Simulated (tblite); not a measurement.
**C2HNSe (SMILES N#CC=[Se]): IPEA1-xTB**

What is the vertical singlet–triplet gap of C2HNSe at IPEA1-xTB? 

The results are computed with tblite 0.8.0.

20 further runs of the same task are left out: 20 set aside as unsound or not needed.

### 1 Starting point

C2HNSe: 5 atoms, total charge 0, spin state singlet. SMILES: `N#CC=[Se]`. Geometry: a GFN2-xTB relaxation, a rough one for these elements and not checked as a minimum.

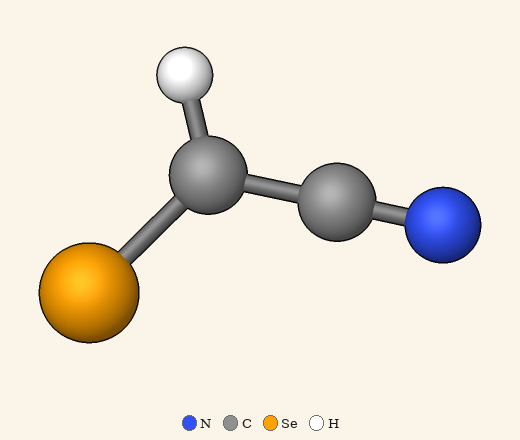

Viewed from a chosen angle; nitrogen blue, carbon grey, selenium orange, hydrogen white.

### 2 Energy and forces at IPEA1-xTB

Input file script.py:

```python
import json
import numpy as np
from tblite.interface import Calculator
from tblite.interface import symbols_to_numbers

geometry = """
N      0.670500    -1.452100     1.276710
C      0.343430    -0.606420     0.570140
C     -0.061960     0.417080    -0.285390
Se    -1.569470     0.379790    -1.199460
H      0.617500     1.261650    -0.362010
"""
lines = [l.split() for l in geometry.strip().splitlines()]
symbols = [l[0] for l in lines]
numbers = np.array(symbols_to_numbers(symbols))
positions = np.array([l[1:4] for l in lines], float) / 0.529177210903

calculator = Calculator("IPEA1-xTB", numbers, positions, charge=0, uhf=0)
calculator.set("accuracy", 0.1)
calculator.add("spin-polarization", 1.0)
sp = calculator.singlepoint()

print(f"total energy: {sp.get('energy') * 627.5095:.8f} kcal/mol")
eps = np.atleast_2d(sp.get("orbital-energies")) * 27.211386
occ = np.atleast_2d(sp.get("orbital-occupations"))
filled = occ.sum(axis=0) if eps.shape[0] == 1 else occ[0]
homo = np.nonzero(filled > 0.5)[0].max()
print(f"HOMO {eps[0, homo]:.4f} eV")
if homo + 1 < eps.shape[1]:
    print(f"LUMO {eps[0, homo + 1]:.4f} eV, gap {eps[0, homo + 1] - eps[0, homo]:.4f} eV")
mu = sp.get("dipole") * 2.541746
print(f"dipole: {np.linalg.norm(mu):.4f} D, components " + " ".join(f"{c:.4f}" for c in mu))
q = sp.get("charges")
g = sp.get("gradient")
print("atom     charge      dE/dx        dE/dy        dE/dz   (Eh/bohr)")
for i, s in enumerate(symbols):
    print(f"{s:<2}{i + 1:<3} {q[i]:9.4f} {g[i, 0]:12.7f} {g[i, 1]:12.7f} {g[i, 2]:12.7f}")
print(f"gradient norm {np.linalg.norm(g):.6f} Eh/bohr")
out = {k: np.asarray(sp.get(k)).tolist() for k in ("energy", "gradient", "charges", "dipole", "orbital-energies", "orbital-occupations")}
out.update(symbols=symbols, positions=(positions * 0.529177210903).tolist())
json.dump(out, open("results.json", "w"))
```

Command:

```
python script.py
```

Output:

```text
------------------------------------------------------------
  cycle        total energy    energy error   density error
------------------------------------------------------------
      1     -12.14449395032  -1.2365567E+01   4.0023295E-01
      2     -11.94801773845   1.9647621E-01   4.3385130E-01
      3     -12.51550794854  -5.6749021E-01   1.7928802E-01
      4     -12.51181547022   3.6924783E-03   1.0365378E-01
      5     -12.54865087346  -3.6835403E-02   4.2999073E-02
      6     -12.55712331338  -8.4724399E-03   5.0133584E-03
      7     -12.55714650356  -2.3190177E-05   3.7469292E-03
      8     -12.55720708894  -6.0585387E-05   1.6010914E-04
      9     -12.55720710210  -1.3157372E-08   8.4868986E-05
     10     -12.55720713838  -3.6276537E-08   6.7293237E-06
     11     -12.55720713862  -2.4283509E-10   1.3897612E-06
------------------------------------------------------------

 total:                                   0.007 sec
total energy: -7879.76677295 kcal/mol
HOMO -11.3722 eV
LUMO -9.6802 eV, gap 1.6920 eV
dipole: 3.3528 D, components -0.0368 2.8731 -1.7279
atom     charge      dE/dx        dE/dy        dE/dz   (Eh/bohr)
N 1     -0.2370    0.0015722   -0.0009038    0.0016923
C 2      0.1227    0.0024325   -0.0018184    0.0022341
C 3      0.0463   -0.0112942   -0.0041327   -0.0043623
Se4     -0.0177    0.0043619    0.0029159    0.0009675
H 5      0.0856    0.0029276    0.0039391   -0.0005315
gradient norm 0.015391 Eh/bohr
```

Run time: 0.29 s. Hardware: 1 thread of Intel Xeon at 2.70GHz, shared host.

### 3 The triplet at the same level

Input file run.py:

```python
# IPEA1-xTB energy and gradient
import json
import numpy as np
from tblite.interface import Calculator

symbols = ["N", "C", "C", "Se", "H"]
numbers = np.array([7, 6, 6, 34, 1])
positions = np.array([  # bohr
    [1.267061, -2.744071, 2.412632],
    [0.648989, -1.145968, 1.077408],
    [-0.117087, 0.788167, -0.539309],
    [-2.965868, 0.717699, -2.266651],
    [1.166906, 2.384173, -0.684100],
])

calc = Calculator("IPEA1-xTB", numbers, positions, charge=0, uhf=2)
calc.set("accuracy", 0.1)
calc.add("spin-polarization", 1.0)
result = calc.singlepoint()

print(f"E(total): {result.get('energy') * 627.5095:.8f} kcal/mol")
eps = np.atleast_2d(result.get("orbital-energies")) * 27.211386
occ = np.atleast_2d(result.get("orbital-occupations"))
filled = occ.sum(axis=0) if eps.shape[0] == 1 else occ[0]
homo = np.nonzero(filled > 0.5)[0].max()
print("  MO   occupation   energy/eV")
for i in range(max(0, homo - 4), min(eps.shape[1], homo + 5)):
    print(f"{i + 1:4d} {filled[i]:10.4f} {eps[0, i]:12.4f}")
mu = result.get("dipole") * 2.541746
print(f"|mu|: {np.linalg.norm(mu):.4f} D, components " + " ".join(f"{c:.4f}" for c in mu))
q = result.get("charges")
g = result.get("gradient")
print("atom     charge      dE/dx        dE/dy        dE/dz   (Eh/bohr)")
for i, s in enumerate(symbols):
    print(f"{s:<2}{i + 1:<3} {q[i]:9.4f} {g[i, 0]:12.7f} {g[i, 1]:12.7f} {g[i, 2]:12.7f}")
print(f"gradient norm {np.linalg.norm(g):.6f} Eh/bohr")
out = {k: np.asarray(result.get(k)).tolist() for k in ("energy", "gradient", "charges", "dipole", "orbital-energies", "orbital-occupations")}
out.update(symbols=symbols, positions=(positions * 0.529177210903).tolist())
json.dump(out, open("results.json", "w"))
```

Command:

```
python run.py
```

Output:

```text
------------------------------------------------------------
  cycle        total energy    energy error   density error
------------------------------------------------------------
      1     -12.10496640369  -1.2326039E+01   5.0639184E-01
      2     -11.95440206028   1.5056434E-01   4.2671808E-01
      3     -12.29038920292  -3.3598714E-01   2.7079687E-01
      4     -12.49350801195  -2.0311881E-01   3.2996711E-02
      5     -12.49678752542  -3.2795135E-03   1.6292945E-02
      6     -12.49727899257  -4.9146715E-04   1.0019045E-02
      7     -12.49746049908  -1.8150651E-04   2.5857042E-03
      8     -12.49746726051  -6.7614327E-06   1.5734432E-03
      9     -12.49746991850  -2.6579876E-06   6.3659275E-04
     10     -12.49747004925  -1.3075432E-07   1.9814671E-04
     11     -12.49747020366  -1.5440365E-07   3.2521477E-05
     12     -12.49747020410  -4.4303050E-10   1.4445743E-05
     13     -12.49747020485  -7.5254469E-10   2.8539363E-06
     14     -12.49747020486  -1.2301271E-11   2.6924069E-07
------------------------------------------------------------

 total:                                   0.011 sec
E(total): -7842.28127952 kcal/mol
  MO   occupation   energy/eV
   7     1.0000     -13.9793
   8     1.0000     -13.8008
   9     1.0000     -13.2821
  10     1.0000     -12.2016
  11     1.0000      -9.7066
  12     0.0000      -6.2386
  13     0.0000      -5.3100
  14     0.0000      -4.2043
  15     0.0000      -3.7122
|mu|: 4.5478 D, components -1.1224 3.4492 -2.7432
atom     charge      dE/dx        dE/dy        dE/dz   (Eh/bohr)
N 1     -0.2804   -0.0035495    0.0095612   -0.0077024
C 2      0.1015    0.0129934   -0.0248770    0.0224516
C 3     -0.0195   -0.0534638    0.0094109   -0.0386175
Se4      0.1101    0.0379251    0.0017656    0.0225148
H 5      0.0883    0.0060948    0.0041394    0.0013535
gradient norm 0.088870 Eh/bohr
```

It took 0.29 s on 1 thread of Intel Xeon at 2.70GHz, shared host.

### 4 Results

At IPEA1-xTB:

| quantity | value |
| --- | --- |
| singlet: total energy | -12.55721 Eh |
| singlet: dipole moment | 3.35 D |
| singlet: HOMO energy | -11.37 eV |
| singlet: LUMO energy | -9.68 eV |
| singlet: HOMO–LUMO gap | 1.69 eV |
| singlet: largest force on an atom | 0.658 eV/Å |
| triplet: total energy | -12.49747 Eh |
| triplet: dipole moment | 4.55 D |
| triplet: HOMO energy (as the program lists it) | -9.71 eV |
| triplet: LUMO energy (as the program lists it) | -6.24 eV |
| triplet: largest force on an atom | 3.426 eV/Å |
| vertical energy of the triplet above the singlet | 1.626 eV |

What this shows: At this shape the triplet lies 1.63 eV (37 kcal/mol) above the singlet. The largest force (singlet) is 0.66 eV/Å: the shape isn't a stationary point for this species at this level. Mulliken charges (singlet) run from -0.24 on N1 to +0.12 on C2.
